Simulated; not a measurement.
# Atomic motion in the optical modes of BeH₂

BeH₂ (space group P3̄m1, No. 164); a = 2.310 Å and c = 4.102 Å. The arrows show how the atoms move in two of the vibrations at the zone centre; half a period later all arrows turn round. Modes computed with PBEsol by linear response (a plane-wave cutoff of 420 eV and 12 × 12 × 6 k-points), at the computed lattice constants.

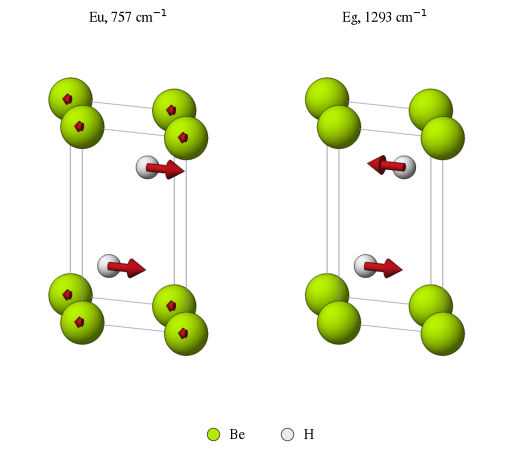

The Eu mode at 757 cm⁻¹ is twofold, so the motion can also point elsewhere; in it H has 82 % of the kinetic energy. It absorbs infrared light. The Eg mode at 1293 cm⁻¹ is twofold, so the motion can also point elsewhere; in it the Be atom stays at rest and the H atoms move. It absorbs no infrared light. For polar vibrations these are the transverse frequencies; the longitudinal partner, which the crystal's own electric field lifts, lies higher.

This is a hypothetical crystal: its structure was drawn up for calculations, not measured.

The run (DFPT phonons, PBEsol, BeH2, 3 atoms, k-mesh 12×12×6, cutoff 420 eV) took 11 s on 2 threads of Arm Neoverse V2, shared host.
